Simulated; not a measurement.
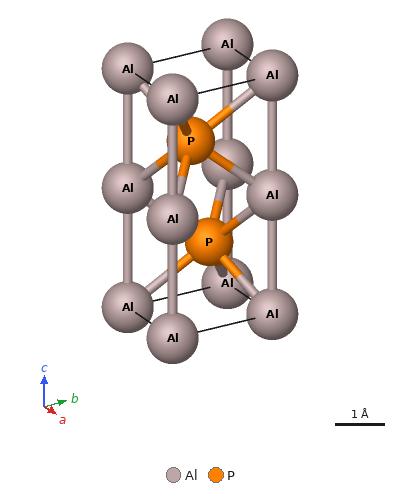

**Figure 1.** The structure as given in the input (ball-and-stick view of the cell of the calculation, seen slightly off an axis).

**Single-point calculation, with input and output: AlP**

- system: AlP (P6₃/mmc, 4 atoms in the cell)
- method: DFT, PBE, all-electron LAPW, scalar-relativistic, no spin polarisation

It belongs to a series of runs on one base structure; here: NiAs relaxed under pressure, LAPW.

### Input file
```yaml
crystal:
  lattice:
    - [3.0412237284, 0.0, 0.0]
    - [-1.5206118642, 2.6337770074, 0.0]
    - [0.0, 0.0, 5.02741081]
  atoms:
    - { symbol: Al, position: [0.0, 0.0, 0.0] }
    - { symbol: Al, position: [0.0, 0.0, 0.5] }
    - { symbol: P, position: [0.3333333333, 0.6666666667, 0.25] }
    - { symbol: P, position: [0.6666666667, 0.3333333333, 0.75] }
kpoints:
  mp_grid: { grid: [13, 13, 7] }
scf:
  occupations: { method: fermi_dirac, width: 0.05 }
hamiltonian:
  xc: pbe
  pseudopotentials: { kind: all_electron, lapw: { basis_error: 0.0005 } }
output:
  forces: true
  stress: true
  eigenvalues: true
  populations: true
```

Run as:
```bash
dft run input.yaml --threads 1 --pin off --max-ram 3584MiB --backend cpu --events-out ev --progress --plain --runs-dir out
```

### Output
```
Al: projections on atomic orbitals take those of the free atom 1s2 2s2 2p6 3s2 3p1, of charge +0.00 (hamiltonian.pseudopotentials.projection_atoms)
P: projections on atomic orbitals take those of the free atom 1s2 2s2 2p6 3s2 3p3, of charge +0.00 (hamiltonian.pseudopotentials.projection_atoms)
LAPW: plane waves up to 9.007 Å⁻¹, error target 5.0e-4 eV per atom; small_component_spin mean_spin; Al in spheres of 1.101 Å, 11 of its electrons in bands, Dirac shells []; P in spheres of 1.058 Å, 13 of its electrons in bands, Dirac shells [] (how accurate: hamiltonian.pseudopotentials.lapw.basis_error, Limitations)
Engine: dft, x86_64-unknown-linux-gnu
Pseudopotentials: kind: all_electron
Pseudopotential: Al, LAPW, valence charge 11, lapw/all_electron/scalar/gaussian/Al, Koelling and Harmon's equation, gaussian nucleus
Pseudopotential: P, LAPW, valence charge 13, lapw/all_electron/scalar/gaussian/P, Koelling and Harmon's equation, gaussian nucleus
Functional definition: PBE
  parameter kappa = 0.804
  parameter beta = 0.06672455060314922
  exchange = pbe_x(kappa = kappa, mu = beta*pi^2/3)
  correlation = pbe_c(beta = beta)
Crystal: 4 atoms, lattice volume = 40.269 Å³
Basis set: ecut = 309.1173325208953 eV, 525 PW (Γ), exchange–correlation at level 2
Bands: 29, of which v1, the nominal top of the filled ones, is band 24 counted from 1 (23 counted from 0)
Symmetry: 24 space group operations
Space group: P63/mmc (ITA 194), of the structure as read, at distance tolerance 3.4e-5 Å
k-points: 84 of 1183
Non-local potential: Al, projectors of the file, none
Non-local potential: P, projectors of the file, none
Initial density: superposition of atomic densities (chi_scale 0.1, normalization cell, long waves kept (reshape's long-wave potential 0.00 eV rms))
Initial wavefunctions: plane waves of lowest kinetic energy (no species holds an atomic orbital)
Functional: x = pbe(κ = 0.804, μ = 0.2195149727645171), c = pbe(β = 0.06672455060314922)
iter 1 solved again at ethr=2.64e-3 eV; its pass at ethr=1.00e-1 eV (dr2=1.26e0 eV) is discarded
SCF iter   1: F=—  HF=-31828.231071 eV  |F-HF|=—  |Δ(HF+E_count)|=         —  Δρ=5.67e-2  dr2=1.27e0  ethr=2.64e-3  ⟨swp⟩=2.0  Hψ=17421  notcnv=0
preconditioner: auto → Kerker (q_TF=auto, 2.809 Å⁻¹)  [metal: Δε(μ)=0.018 eV  Ē_g=11.607 eV  σ=0.050 eV  W_gap=0.09  n_scr=22 (ndim 8)  ℏωp=23.4 eV  f_vac=0.000  D(μ)=0.47/eV (n_scr^D=2)]
SCF iter   2: F=—  HF=-31827.931609 eV  |F-HF|=—  |Δ(HF+E_count)|=   2.99e-1  Δρ=3.56e-2  dr2=5.26e-1  ethr=2.64e-3  ⟨swp⟩=2.0  Hψ=6826  notcnv=0  defer=2
iter 3 solved again at ethr=9.13e-5 eV; its pass at ethr=1.10e-3 eV (dr2=4.38e-2 eV) is discarded
SCF iter   3: F=—  HF=-31827.789020 eV  |F-HF|=—  |Δ(HF+E_count)|=   1.43e-1  Δρ=9.54e-3  dr2=4.37e-2  ethr=9.13e-5  ⟨swp⟩=2.0  Hψ=11845  notcnv=0
SCF iter   4: F=—  HF=-31827.782790 eV  |F-HF|=—  |Δ(HF+E_count)|=         —  Δρ=1.61e-3  dr2=7.01e-4  ethr=9.11e-5  ⟨swp⟩=2.0  Hψ=6776  notcnv=0
the basis was enlarged: its passes take 759.8 KiB over the memory plan, 1 of 1 planned eigensolver slots
SCF iter   5: F=—  HF=-31827.782324 eV  |F-HF|=—  |Δ(HF+E_count)|=   4.66e-4  Δρ=6.10e-4  dr2=8.23e-5  ethr=1.46e-6  ⟨swp⟩=2.4  Hψ=6436  notcnv=0
SCF iter   6: F=—  HF=-31827.782364 eV  |F-HF|=—  |Δ(HF+E_count)|=   4.01e-5  Δρ=1.11e-4  dr2=3.78e-6  ethr=1.71e-7  ⟨swp⟩=2.9  Hψ=6593  notcnv=0
SCF iter   7: F=—  HF=-31827.782362 eV  |F-HF|=—  |Δ(HF+E_count)|=   1.99e-6  Δρ=3.36e-5  dr2=4.62e-7  ethr=7.88e-9  ⟨swp⟩=2.7  Hψ=6556  notcnv=0
SCF iter   8: F=-31827.782362 eV  HF=-31827.782362 eV  |F-HF|=1.80e-8  |Δ(HF+E_count)|=   2.24e-8  Δρ=1.26e-5  dr2=6.87e-8  ethr=9.62e-10  ⟨swp⟩=2.4  Hψ=6427  notcnv=0
SCF 1 converged in 8 iterations: F = -31827.782362 eV  dr2 = 6.87e-8
```

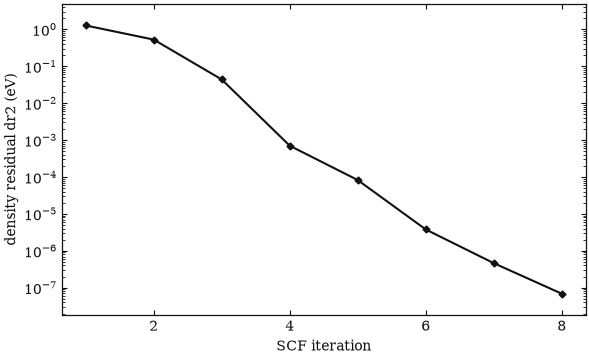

**Figure 2.** Convergence of the self-consistent field: density residual dr2 against the SCF iteration. The residual falls at every step.

```
SCF converged after 8 iterations
Free energy (F): -31827.782362 eV
Harris-Foulkes:  -31827.782362 eV  (|F-HF|=1.80e-8)
Internal energy: -31827.778432 eV  (E = F + TS)
E sigma→0 (E₀):  -31827.780397 eV
Entropy (-TS):   -0.003930 eV (-0.983 meV/atom)
Fermi energy:    17.865551 eV
--- Per-component energies (eV) ---
  E_band       = -2528.954634
  E_kinetic    = 32016.709851
  E_xc         = -2299.827418
  E_electrostatic = -61544.660864  (all electrons and nuclei)
  E_smearing   = -0.003930  (= −TS)
  E_closure    = 0.000000  (closes the sum)
  E_atoms      = -31814.814375  (free atoms, spherical and without spin; not in F)
  Σ components = -31827.782362   (vs F -31827.782362, Δ=0.00e0)
  Basis errors (estimates in eV, not in F): energy 2.1e-4 per atom: plane waves 1.8e-4 (1.0e-4 summed), levels above the bands 5.0e-46, relativity 8.3e-9, radial functions 2.2e-5, core shells 1.5e-13; eigenvalues (radial functions only) 1.0e-6; not estimated: angular momenta, meshes, grids; target (lapw.basis_error) 5.0e-4; muffin-tin radii Al 1.101 Å, P 1.058 Å
--- Forces (eV/Å), atoms counted from 1 ---
  atom   1  Al     0.00000000    -0.00000000    -0.00000000
  atom   2  Al    -0.00000000    -0.00000000    -0.00000000
  atom   3  P      0.00000000    -0.00000000    -0.00000000
  atom   4  P      0.00000000     0.00000000     0.00000000
  max |Σ_I F_I| component: 3.70e-17 eV/Å
--- Stress (GPa, compression-positive) ---
      129.513152      -0.000000      -0.000000
       -0.000000     129.513152       0.000000
       -0.000000       0.000000     129.501156
  P = ⅓ Tr σ = 129.5092 GPa (1295.092 kbar)
--- Band table (eV; the first three rows and the last of 84) ---
  k-point 0: bands = ["-149.6796", "-149.6796", "-100.1201", "-100.1197", "-100.1049", "-100.1049", "-100.1048", "-100.1048", "-85.1733", "-85.1666", "-46.6642", "-46.6275", "-46.6275", "-46.6216", "-46.6216", "-46.6026", "0.0780", "4.4593", "6.9327", "17.0557", "17.0557", "18.0085", "18.0085", "18.6492", "20.9024", "22.6192", "23.3843", "23.3843", "23.8715"]
  k-point 1: bands = ["-149.6796", "-149.6796", "-100.1201", "-100.1197", "-100.1049", "-100.1049", "-100.1048", "-100.1048", "-85.1729", "-85.1669", "-46.6612", "-46.6272", "-46.6272", "-46.6219", "-46.6219", "-46.6057", "0.1906", "3.8243", "7.7600", "17.1201", "17.1201", "17.4432", "17.9967", "17.9967", "21.7031", "22.6731", "23.0153", "23.0153", "23.0584"]
  k-point 2: bands = ["-149.6796", "-149.6796", "-100.1200", "-100.1198", "-100.1049", "-100.1049", "-100.1048", "-100.1048", "-85.1720", "-85.1678", "-46.6526", "-46.6264", "-46.6264", "-46.6227", "-46.6227", "-46.6142", "0.5271", "2.7887", "9.3687", "15.4142", "17.2993", "17.2993", "17.9371", "17.9371", "22.2702", "22.2702", "22.4812", "22.4812", "22.5618"]
  k-point 83: bands = ["-149.6795", "-149.6795", "-100.1199", "-100.1199", "-100.1051", "-100.1050", "-100.1050", "-100.1050", "-85.1697", "-85.1683", "-46.6387", "-46.6333", "-46.6319", "-46.6317", "-46.6303", "-46.6252", "5.9409", "6.2141", "8.7015", "8.9127", "9.6369", "9.7968", "15.9659", "16.4324", "20.1067", "20.3894", "21.0218", "22.2175", "26.5805"]
--- Löwdin populations: 4 sites ---
  site symbol       q [e]
     0     Al     12.6022
     1     Al     12.6022
     2      P     15.2410
     3      P     15.2410
  spilling = 0.005600 (of n_electrons = 56.000000)
```

### File populations.tsv
```
# site	symbol	l	j	q
# orbitals = lowdin
# n_electrons = 56.000000
# spilling = 0.005600
# projection_atom_Al: 1s2 2s2 2p6 3s2 3p1
# projection_atom_P: 1s2 2s2 2p6 3s2 3p3
0	Al	0_1S	-	1.999611
0	Al	0_2S	-	1.967015
0	Al	0_3S	-	0.665044
0	Al	1_2P	-	5.986649
0	Al	1_3P	-	1.983839
1	Al	0_1S	-	1.999611
1	Al	0_2S	-	1.967015
1	Al	0_3S	-	0.665044
1	Al	1_2P	-	5.986649
1	Al	1_3P	-	1.983839
2	P	0_1S	-	1.999577
2	P	0_2S	-	1.970413
2	P	0_3S	-	1.240296
2	P	1_2P	-	5.994601
2	P	1_3P	-	4.036149
3	P	0_1S	-	1.999577
3	P	0_2S	-	1.970413
3	P	0_3S	-	1.240296
3	P	1_2P	-	5.994601
3	P	1_3P	-	4.036149
```

### Results in brief

```tsv
quantity	value
outcome	converged
space group (tolerance 0.01 Å)	P6₃/mmc (194)
electrons in bands (core shells apart)	48
free energy	−31827.7824 eV
Fermi energy	17.866 eV
pressure	129.51 GPa
largest force (length of the vector)	under 0.001 eV/Å
hardware	1 thread of Intel Xeon (Sapphire Rapids), 64 GiB of memory available, shared host
wall time	21 s
peak memory	0.55 GiB
```

The cell is under a pressure of 130 GPa at this level, so it is not at its equilibrium volume.
